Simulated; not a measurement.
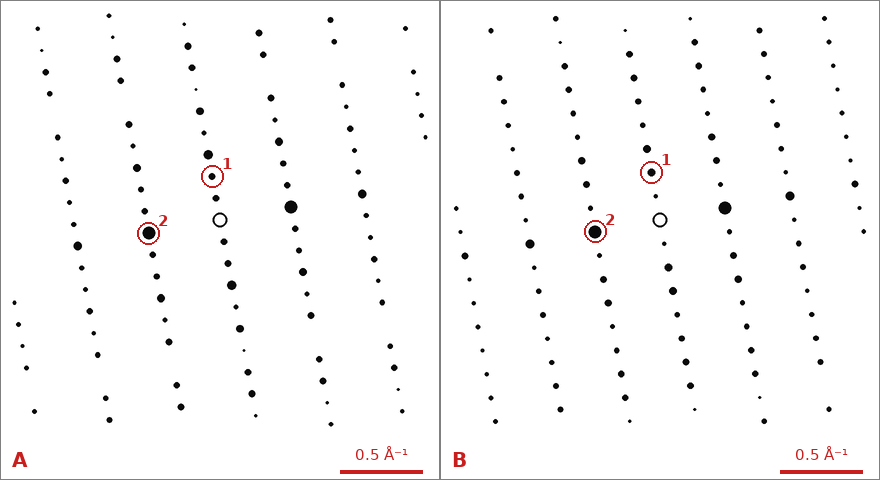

Kinematic electron diffraction patterns (200 kV, B = 0.5 Å², same scale) along [1-10] of the run's own cell, for the start and the end of one relaxation of CaTl2As2 with DFT, PAW plane waves, pbe. k mesh 8×8×5. The start is a generated model structure, and the relaxation ends in the nearest stationary point of its symmetry, not necessarily the ground state. Spot 1 is 0 0 -2 and spot 2 is 1 1 0 in both.

Start structure:

```
CELL_PARAMETERS angstrom
4.50598 0.00000 0.00000
-2.25299 3.90229 0.00000
0.00000 0.00000 7.37211
ATOMIC_POSITIONS crystal
As 0.33330 0.66670 0.23820
As 0.66670 0.33330 0.76180
Tl 0.33330 0.66670 0.63310
Tl 0.66670 0.33330 0.36690
Ca 0.00000 0.00000 0.00000
```

Which pattern belongs to the start structure, and which to the relaxed one?

A is the start: its cell gives d(1) = 3.686 Å, d(2) = 2.253 Å and an angle of 90.0°. B is the relaxed structure, with d(1) = 3.384 Å (-8.2 %), d(2) = 2.467 Å (+9.5 %) and 90.0°.

Name reflections whose intensity changes strongly on relaxation.

1 1 6 comes into sight; 0 0 5 goes from 12 to 4 % of the strongest spot; 0 0 3 goes from 30 to 17 % of the strongest spot.

What did the relaxation do to the structure and the energy?

The volume changed by +10.0 % to 28.52 Å³ an atom; with the mean shift removed, the atoms moved by up to 0.21 Å relative to the cell; the space group stayed P-3m1 (No. 164); the free energy fell by 150 meV an atom. Relaxed cell: a = 4.933 Å, b = 4.933 Å, c = 6.767 Å, α = 90.00°, β = 90.00°, γ = 120.00°.

Time and hardware: the run behind this (5 atoms in its input) took 85 s of wall time on 2 threads of Intel Xeon Platinum 8488C (Sapphire Rapids). The command was `dft run input.yaml --threads 2 --pin off --max-ram 3584MiB --backend cpu --events-out ev --progress --plain --runs-dir out`. The host was shared, so the time is rough. The program was a development build.
